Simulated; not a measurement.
Consider MoCl2 (1T sheet).

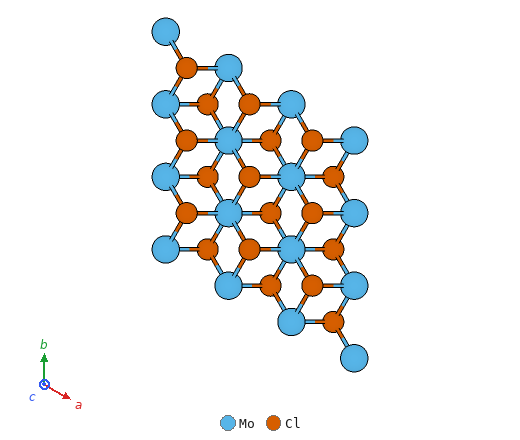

The structure (molybdenum blue, chlorine orange). 3×3×1 cells are drawn. Some periodic images of atoms are drawn too.

The cell holds 3 atoms: 1 Mo and 2 Cl. Cell: a = 3.178 Å, b = 3.178 Å, c = 30.112 Å, α = 90.0°, β = 90.0°, γ = 120.0°. Vacuum lies along c.

```xyz
3
Lattice="0.0000 2.2475 2.2475 2.2475 -2.2475 0.0000 17.3850 17.3850 -17.3850" Properties=species:S:1:pos:R:3
Mo    5.5298    5.5298   -5.5298
Cl    8.0012    5.7537   -5.7537
Cl    5.3059    5.3059   -3.0585
```

The structure was relaxed with PBE. The structure was generated from a model, not taken from a measurement. The runs that relaxed it are not among those shown. The program's search for lower electronic states was switched off, so nothing shows that the state found is the lowest. PAW set soft_2, made with PBE.

A constrained-RPA run (non-magnetic PBE; Mo d + anion p, bands v8 to c3, 6×6×1 mesh, medium accuracy) builds 11 functions on bands 11 eV wide, with 16.0 electrons in the window. The bare on-site interaction is 13.5 eV and the bare J 0.50 eV.

**Question.** Estimate U, U′ and J.

On the Mo d shell, U = 6.27 eV (46 % of the bare value), U′ = 5.48 eV, J = 0.38 eV.

The parent state is non-magnetic and the interaction static (zero frequency); U depends on the window and the orbitals, so it belongs to this model alone. A window that holds the anion p bands defines a model with explicit ligands; its U belongs to that model and is not the U of DFT+U.

Cost of the run (SCF and constrained RPA, PBE, MoCl2, 3 atoms, k-mesh 12×12×1, cutoff 420 eV, screening k-mesh 6×6×1): 2.4 min of wall time on 8 threads of Arm Neoverse V2, shared host.

[Paths, hosts, dates, memory and timing lines, banners, echoed tables and standing remarks are left out of the program output.]

[Logs are printed without paths, hosts, clocks, repeated set-up lines and the standing remarks that a program may print on its own settings, such as how far it seeks lower states.]

[Runs of the session that timed out or met a known fault of the program may be left out.]

[Hosts, paths, dates, database ids (printed as entryN), source tags and the programs' standing remarks are cut or masked in the printed files.]
